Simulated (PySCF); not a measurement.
## Atomic calculation for Xe²⁺

System: Xe²⁺, configuration 1s2 2s2 2p6 3s2 3p6 3d10 4s2 4p6 4d10 5s2 5p3 5d1, multiplicity 5.
Method: unrestricted r2SCAN, x2c-TZVPPall plus 1 even-tempered diffuse shell per l, spin-free X2C-1e, Gaussian nucleus (PySCF).

**Input file**
```python
from pyscf import gto, scf, dft, mp, cc
import basis_set_exchange as bse
mol = gto.M(atom="Xe 0 0 0", charge=2, spin=4, symmetry="D2h",
            basis=gto.basis.parse(bse.get_basis("x2c-TZVPPall", elements=["Xe"], fmt="nwchem", augment_diffuse=1)),
            nucmod="G")
mf = dft.UKS(mol, xc="R2SCAN").sfx2c1e()
mf.irrep_nelec = {'Ag': (9, 9), 'B1g': (3, 2), 'B2g': (2, 2), 'B3g': (2, 2), 'B1u': (4, 3), 'B2u': (4, 3), 'B3u': (4, 3)}
mf.kernel()
```

The script is an equivalent of what the driver set up; the driver started from orbitals of its own, so the log can be shorter than this script's would be, and it computed the properties (radii, ⟨L²⟩, response) afterwards. It held the occupations shell by shell, which the script's counts by irreducible representation don't always enforce.

Hardware: 1 CPU thread, shared host.

**Log (extracts)**
```
damping factor = 0
level_shift factor = 0
DIIS = <class 'pyscf.scf.diis.CDIIS'>
diis_start_cycle = 1
diis_space = 10
diis_damp = 0
SCF conv_tol = 1e-09
SCF conv_tol_grad = None
number electrons alpha = 28  beta = 24
XC functionals = R2SCAN
    J. W. Furness, A. D. Kaplan, J. Ning, J. P. Perdew, and J. Sun.,  J. Phys. Chem. Lett. 11, 8208-8215 (2020)
    J. W. Furness, A. D. Kaplan, J. Ning, J. P. Perdew, and J. Sun.,  J. Phys. Chem. Lett. 11, 9248-9248 (2020)
    J. W. Furness, A. D. Kaplan, J. Ning, J. P. Perdew, and J. Sun.,  J. Phys. Chem. Lett. 11, 8208-8215 (2020)
    J. W. Furness, A. D. Kaplan, J. Ning, J. P. Perdew, and J. Sun.,  J. Phys. Chem. Lett. 11, 9248-9248 (2020)
cycle= 1 E= -7444.72105086239  delta_E= -0.00705  |g|= 0.0316  |ddm|= 0.218
cycle= 2 E= -7444.7211050005  delta_E= -5.41e-05  |g|= 0.00609  |ddm|= 0.0239
cycle= 3 E= -7444.72110753551  delta_E= -2.54e-06  |g|= 0.00179  |ddm|= 0.00444
cycle= 4 E= -7444.72110796032  delta_E= -4.25e-07  |g|= 0.000112  |ddm|= 0.0017
cycle= 5 E= -7444.72110796487  delta_E= -4.55e-09  |g|= 9.72e-06  |ddm|= 0.000234
cycle= 6 E= -7444.72110796493  delta_E= -5.46e-11  |g|= 5.13e-07  |ddm|= 3.05e-05
converged SCF energy = -7444.72110796493  <S^2> = 6.0007345  2S+1 = 5.0002938
```

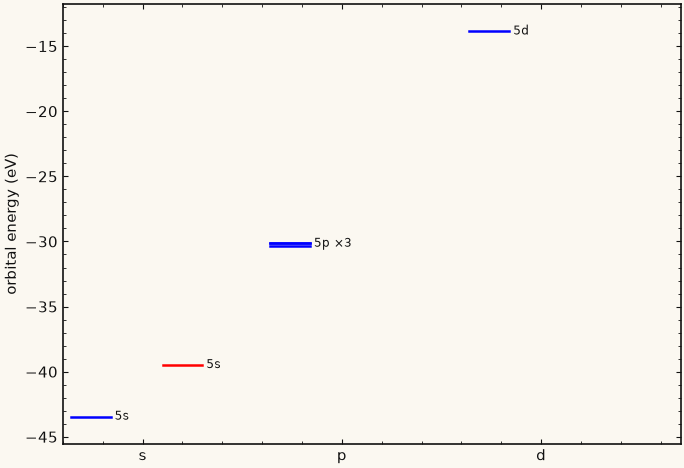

**Figure 1.** Orbital energies of the mean field, from the top down to −43.5 eV, by angular momentum, α spin at the left of each column and β at the right; ×n counts the orbitals under one label. Empty levels that the record names by l alone aren't drawn. The highest filled orbital is 5d α at −13.8 eV, the lowest empty one p β at −26.2 eV.

**Key numbers**

```tsv
quantity	value
outcome	converged
total energy	−7444.7211 hartree
⟨S²⟩	6.001
⟨L²⟩	6.01
SCF iterations	6
CPU time	5 s (integrals apart)
```

**Notes**

This is not the ground configuration of the species.
